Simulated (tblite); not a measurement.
## Frequency calculation, with input and output: KN$_{2}$H$_{3}$

System: KN$_{2}$H$_{3}$.
Method: GFN2-xTB harmonic vibrations, gas phase (tblite 0.8.0).

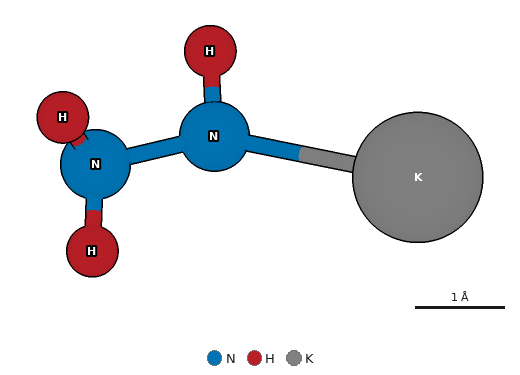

The input geometry (ball-and-stick view, seen at a tilt). Sticks mark near contacts. Bond lengths as drawn: H–N 1.02 to 1.03 Å, K–N 2.64 Å and N–N 1.42 Å.

**Input**
```
{"job": {"kind": "ir", "xc": "GFN2-xTB", "basis": "xTB"}, "charge": 0, "multiplicity": 1}
N      0.877797    -0.383961     0.333491
N     -0.404342    -0.027974    -0.166508
H      1.523946     0.022766    -0.344218
H     -0.581279     0.982354    -0.136046
H     -1.098582    -0.484560     0.416550
K      1.964057    -0.425338     2.739900
```

The first line tells a small driver script what to run in tblite; the rest is the geometry in Å.

Hardware: 1 CPU thread, shared host.

Launch command:
```bash
OMP_NUM_THREADS=1 python <driver script> task.json out
```

**Output**
```
mode    cm-1     km/mol
  1     106.3      3.83
  2     154.6     41.00
  3     208.2     16.83
  4     509.5    172.91
  5     969.4    703.93
  6    1074.6     17.85
  7    1146.3     12.40
  8    1413.2     48.72
  9    1550.6     37.88
 10    3128.0    115.08
 11    3278.7     52.64
 12    3369.3     14.75
ZPE 101.137  H(298)-E 116.892  G(298)-E 27.544 kJ/mol  S 299.67 J/(mol K)
```

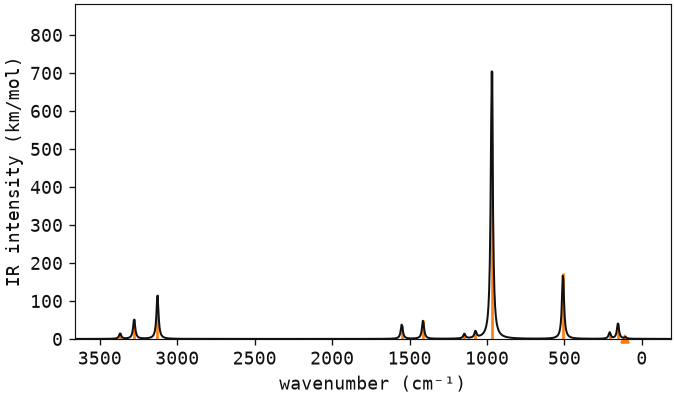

Harmonic infrared spectrum, unscaled: sticks (degenerate modes added up, dark ones marked on the axis) with a Lorentzian envelope of 16 cm⁻¹ full width, scaled to the tallest stick. 12 modes from 106 to 3369 cm⁻¹, none imaginary. The strongest line is at 969 cm⁻¹ (704 km/mol). All modes, in cm⁻¹ (km/mol): 106 (3.8), 155 (41), 208 (16.8), 510 (173), 969 (704), 1075 (17.9), 1146 (12.4), 1413 (49), 1551 (38), 3128 (115), 3279 (53), 3369 (14.8).

**Summary**

```json
{"quantity": "outcome", "value": "converged"}
{"quantity": "total energy", "value": "−203.6630 eV"}
{"quantity": "zero-point energy", "value": "24.1720 kcal/mol"}
{"quantity": "peak memory", "value": "0.34 GiB"}
```

Run time: the GFN2-xTB harmonic vibrations run behind this (6 atoms in its input) took 0.18 s on one thread of Arm Neoverse N1. The machine was shared with other jobs.
